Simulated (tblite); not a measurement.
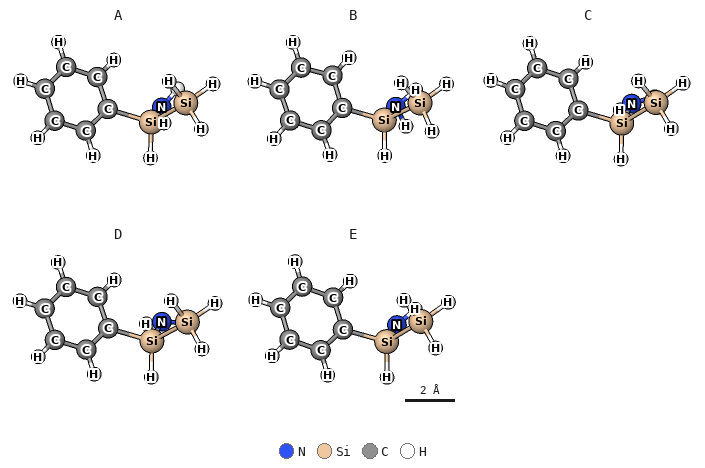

5 geometries from one relaxation of C₆H₁₁NSi₂, in shuffled order. A ball-and-stick model, seen at a tilt.

These are results of GFN2-xTB geometry optimisation, gas phase in tblite 0.8.0, not measurements. 

Question: Order the frames from highest to lowest energy.

Answer: B, A, E, C, D. They are steps 0, 33, 50, 60, 110, at +60.7 kJ/mol, +8.59 kJ/mol, +6.77 kJ/mol, +3.26 kJ/mol relative to the last. An H atom moves most after the best rigid fit: 1.33 Å. Largest moves by element: H 1.33 Å, N 0.25 Å, Si 0.18 Å, C 0.13 Å. Some distances before and after: Si–Si 2.219 → 2.309 Å, H–N 1.067 → 1.008 Å, N–Si 1.781 → 1.730 Å, C–Si 1.852 → 1.890 Å. Among the angles between lasting bonds that change: Si–N–H 106.9° → 119.0°, N–Si–C 112.7° → 104.6°, Si–N–H 111.2° → 118.9°. After 110 geometry steps the energy has fallen by 60.7 kJ/mol. The run took 0.74 s on 1 thread of AMD EPYC 9B45, with other jobs on the host.
